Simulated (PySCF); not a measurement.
# Excited-state calculation of C₅H₈B₂FN

- system: C₅H₈B₂FN, SMILES BN(B(F)C#C)C1CC1
- method: TDDFT CAM-B3LYP/def2-SVPD, vertical, gas phase, core orbitals frozen in the response (PySCF 2.14.0)

The geometry comes from this level: GFN2-xTB. It belongs to a series of runs on one base structure; here: H on B replaced by ethynyl.

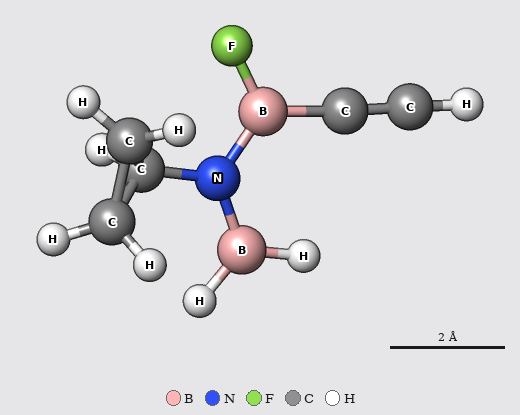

*The input geometry (ball-and-stick view, seen at a tilt).*

Bond lengths as drawn: B–C 1.52 Å, B–F 1.33 Å, B–H 1.17 Å, B–N 1.41 to 1.43 Å, C–C 1.20 to 1.50 Å, C–H 1.05 to 1.09 Å and C–N 1.45 Å.

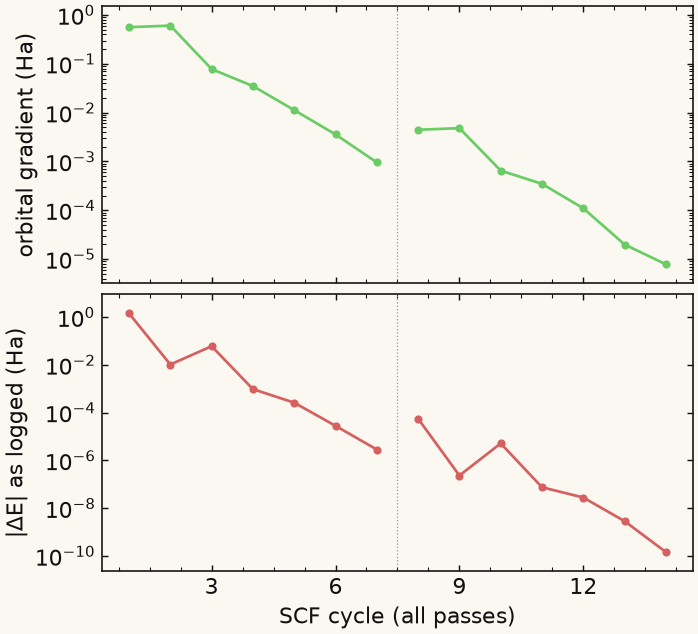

*Convergence of the self-consistent field: orbital gradient and size of the energy change against the SCF cycle. The dotted line marks the change from a coarse to the final integration grid.*

The first 7 cycles use a coarse grid, the final grid takes over at cycle 8, and the field converges after 14 cycles in all.

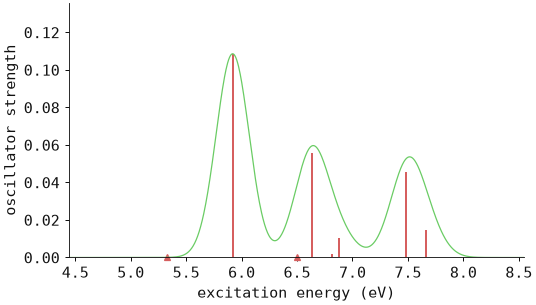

*Computed excitations as sticks (degenerate states added up, dark ones marked on the axis), with a Gaussian envelope of 0.35 eV full width at half maximum, scaled to the tallest.*

Of the 8 states the lowest lies at 5.33 eV (f = 0.000); the strongest line is at 5.92 eV, or 209 nm (f = 0.109).

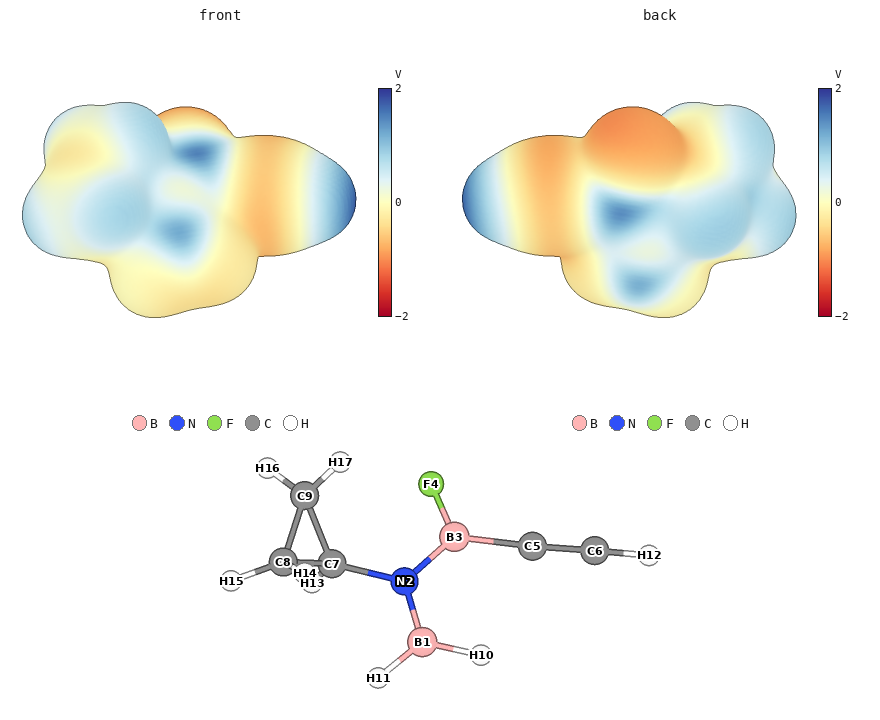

*The molecular electrostatic potential painted on the density surface at 0.002 e/bohr³, seen at a tilt and from behind; the colour scale runs from red (negative) to blue (positive). The bare structure is drawn below in the same view.*

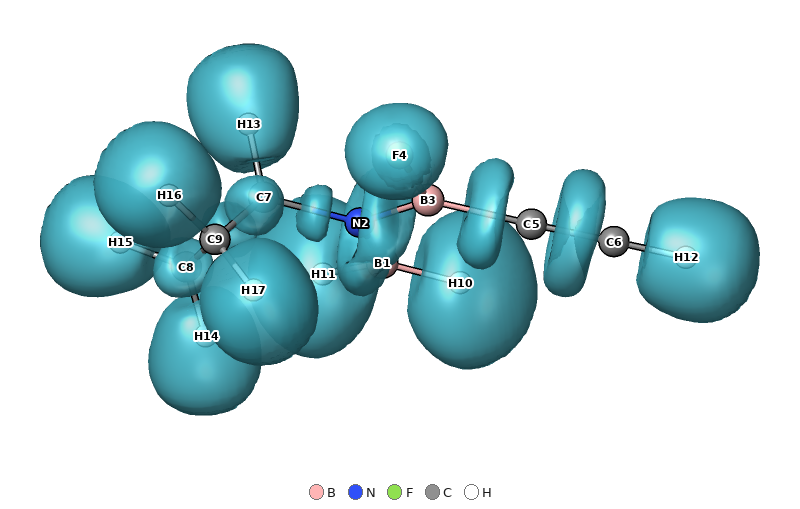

*Isosurface of the electron localisation function at 0.8 (cyan), seen from the side. Core shells and regions of very low density are left out.*

Values along the shortest contacts: C–C (1.20 Å): the ELF peaks at about 0.85 between the atoms; a multiple bond by its length, whose ELF region spreads away from the axis. B–F (1.33 Å): the ELF peaks at about 0.85 between the atoms, which marks a shared but strongly polarised pair.

The input that produced these results follows, with the program's output.

**Input file**
```
{"job": {"kind": "uv", "xc": "CAM-B3LYP", "basis": "def2-SVPD", "nstates": 8, "ntriplets": 3}, "charge": 0, "multiplicity": 1}
B      0.172462    -1.396481     1.314526
N      0.133911    -0.456278     0.265197
B      1.303035     0.090727    -0.345934
F      1.146871     0.886859    -1.405035
C      2.717252    -0.186834     0.138087
C      3.858581    -0.360815     0.475902
C     -1.139824    -0.056812    -0.296921
C     -2.247687     0.400651     0.599648
C     -1.542635     1.386997    -0.282750
H      1.210487    -1.701498     1.753830
H     -0.828065    -1.854088     1.711332
H      4.849598    -0.528182     0.786145
H     -1.409862    -0.638340    -1.173216
H     -2.047102     0.442039     1.659065
H     -3.257815     0.110402     0.354338
H     -2.057267     1.784650    -1.143701
H     -0.868938     2.089033     0.184668
```

The first line tells a small driver script what to run in PySCF; the rest is the geometry in Å.

Run as:
```bash
OMP_NUM_THREADS=1 python <driver script> task.json out
```

**The program's output**
```
coarse grid: 14712 points
cycle   1  E = -399.0560888028  dE =  1.443e+00  |g| = 5.629e-01  |ddm| = 1.462e+01
cycle   2  E = -399.0664915621  dE = -1.040e-02  |g| = 6.071e-01  |ddm| = 2.633e+00
cycle   3  E = -399.1271695084  dE = -6.068e-02  |g| = 7.813e-02  |ddm| = 1.158e+00
cycle   4  E = -399.1281383952  dE = -9.689e-04  |g| = 3.504e-02  |ddm| = 2.903e-01
cycle   5  E = -399.1284008492  dE = -2.625e-04  |g| = 1.128e-02  |ddm| = 1.156e-01
cycle   6  E = -399.1284290089  dE = -2.816e-05  |g| = 3.583e-03  |ddm| = 2.274e-02
cycle   7  E = -399.1284318692  dE = -2.860e-06  |g| = 9.567e-04  |ddm| = 8.028e-03
final grid: 144032 points
cycle   8  E = -399.1989920713  dE = -5.595e-05  |g| = 4.462e-03  |ddm| = 1.929e-01
cycle   9  E = -399.1989918375  dE =  2.338e-07  |g| = 4.815e-03  |ddm| = 2.355e-02
cycle  10  E = -399.1989970059  dE = -5.168e-06  |g| = 6.503e-04  |ddm| = 6.998e-03
cycle  11  E = -399.1989970812  dE = -7.538e-08  |g| = 3.481e-04  |ddm| = 1.741e-03
cycle  12  E = -399.1989971092  dE = -2.796e-08  |g| = 1.099e-04  |ddm| = 8.659e-04
cycle  13  E = -399.1989971121  dE = -2.860e-09  |g| = 1.990e-05  |ddm| = 2.110e-04
cycle  14  E = -399.1989971122  dE = -1.456e-10  |g| = 7.829e-06  |ddm| = 6.821e-05
converged SCF energy = -399.1989971122

Static polarisability (au): isotropic 87.548, principal 64.940 84.224 113.479

Singlet excitations
state   eV       nm        f      main configurations
  1   5.3256    232.8   0.00003   H-1->L 0.66, H-2->L 0.13, H-1->L+1 0.10
  2   5.9191    209.5   0.10862   H->L 0.64, H-3->L 0.12
  3   6.4991    190.8   0.00067   H-4->L 0.43, H-1->L+1 0.15, H-1->L 0.12
  4   6.6320    186.9   0.05564   H->L 0.26, H-3->L 0.25, H-2->L 0.13
  5   6.8121    182.0   0.00174   H-3->L+5 0.16, H->L+5 0.15, H->L+3 0.10
  6   6.8806    180.2   0.01022   H-2->L 0.42, H-4->L 0.18, H-3->L 0.13
  7   7.4855    165.6   0.04534   H->L+1 0.72, H-3->L 0.13
  8   7.6589    161.9   0.01472   H-1->L+1 0.60, H-4->L 0.13, H-2->L 0.11

Triplet excitations (Tamm-Dancoff, eV): 4.6592 4.9481 5.5799
```

**Summary**

```csv
quantity,value
outcome,converged
total energy,−399.198997 hartree
HOMO,−9.46 eV
LUMO,−0.25 eV
dipole moment,0.68 D
mean polarisability,87.55 a.u.
lowest singlet excitation,5.33 eV
hardware,"1 CPU thread, shared host"
wall time,2.4 min
peak memory,1.1 GiB
```

Hardware: one thread of Arm Neoverse N1. The machine was shared with other jobs.
